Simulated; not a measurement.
```xyz
7

C     0.7300    0.2866   -0.5909
Cl   -0.4004    1.1090   -1.5871
F     1.3559   -1.5338    1.4193
F    -0.4171    0.2695    2.0148
Si    0.1053   -0.6984    0.8320
H     1.7767    0.4292   -0.8821
H    -1.0014   -1.6103    0.4795
```

Geometry: r2SCAN-D4/def2-SVP.

Computed with isolated molecule in a Gaussian basis; Kohn-Sham density functional theory, functional PBE0.

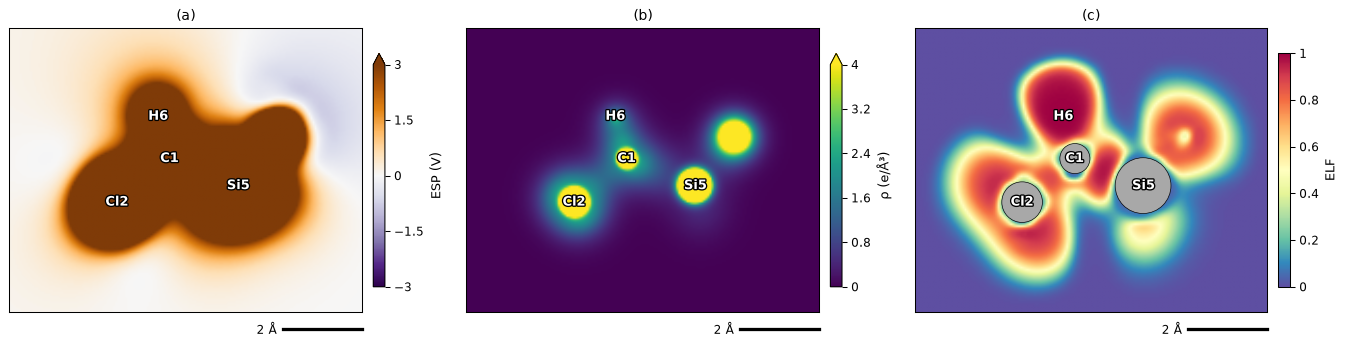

CH2ClF2Si (doublet). (a) electrostatic potential; (b) electron density; (c) electron localisation function on the plane of atoms Si5, C1 and H6. Grey discs cover the atomic cores in the ELF map.

What do the fields say about this system?

Answer.
- The plane passes through C, Cl, Si and H nuclei.
- C–Cl (1.72 Å): the density is about 1.5 e/Å³ at the midpoint; the ELF peaks at about 0.85 between the atoms; localised, covalent bonding.
- C–Si (1.84 Å): the density is about 1 e/Å³ at the midpoint; the ELF peaks at about 0.95 between the atoms; a shared electron pair.
- C–H (1.10 Å): the density is about 2.1 e/Å³ at the midpoint; the ELF climbs to about 1 towards the hydrogen, as it does in any bond to H: a covalent bond by its length.
- The ELF also peaks beside Cl2 and F3, away from the bonds: non-bonding electrons, paired or unpaired.
- Outside the dense part of the molecule the potential is most negative (−0.8 V) near F3, which lies off the plane.

The run behind this (7 atoms in its input) took 6 s (wall time) on 2 threads of Intel Xeon 6975P-C (Granite Rapids). The command was `dft run input.yaml --threads 2 --pin off --max-ram 4350MiB --events-out events.jsonl --progress --plain --runs-dir runs`. The host was shared, and the program was a development build.
